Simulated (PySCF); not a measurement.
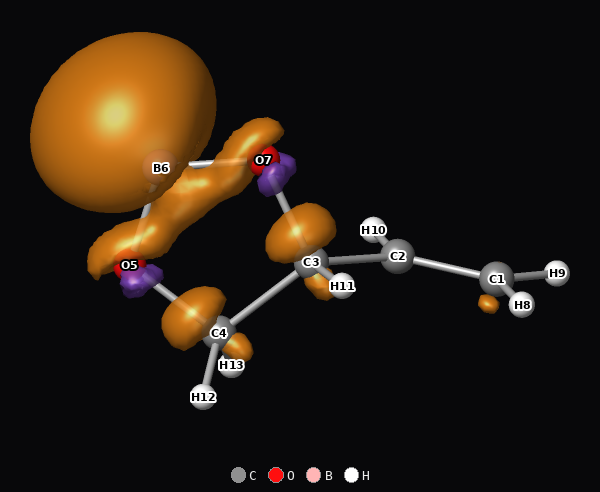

C4H6BO2 (doublet). Isosurfaces of the spin density (α minus β) at +0.02 (orange) and −0.02 e/Å³ (purple), seen across its widest extent.

Geometry: GFN2-xTB.

These are results of UKS B3LYP, pcH-1 on B C H O, non-relativistic, mean-field spin-orbit, GIAO (PySCF 2.14.0, density-fitted response routines), not measurements.

```yaml
atoms:
  - { symbol: C, position_ang: [2.1991, -0.0348, 0.3195] }
  - { symbol: C, position_ang: [1.0252, -0.3862, -0.1738] }
  - { symbol: C, position_ang: [-0.1938, 0.4734, -0.1245] }
  - { symbol: C, position_ang: [-1.4057, -0.2308, 0.5357] }
  - { symbol: O, position_ang: [-2.4127, -0.2700, -0.4756] }
  - { symbol: B, position_ang: [-1.9167, 0.3029, -1.5976] }
  - { symbol: O, position_ang: [-0.6528, 0.7504, -1.4683] }
  - { symbol: H, position_ang: [2.3481, 0.9145, 0.8067] }
  - { symbol: H, position_ang: [3.0564, -0.6825, 0.2601] }
  - { symbol: H, position_ang: [0.8884, -1.3362, -0.6725] }
  - { symbol: H, position_ang: [0.0282, 1.4373, 0.3455] }
  - { symbol: H, position_ang: [-1.7953, 0.3199, 1.3949] }
  - { symbol: H, position_ang: [-1.1727, -1.2575, 0.8323] }
```

Which atoms carry the spin?

Answer. The unpaired spin (1 electron) lies mostly on B6 (about 0.8), in electrons by Hirshfeld's partition.

Timing: the PySCF run behind this (13 atoms in its input) took 46 s of wall time on one thread of Arm Neoverse V1, with a peak memory of 0.85 GiB. The host was shared with other jobs, which can slow a run.
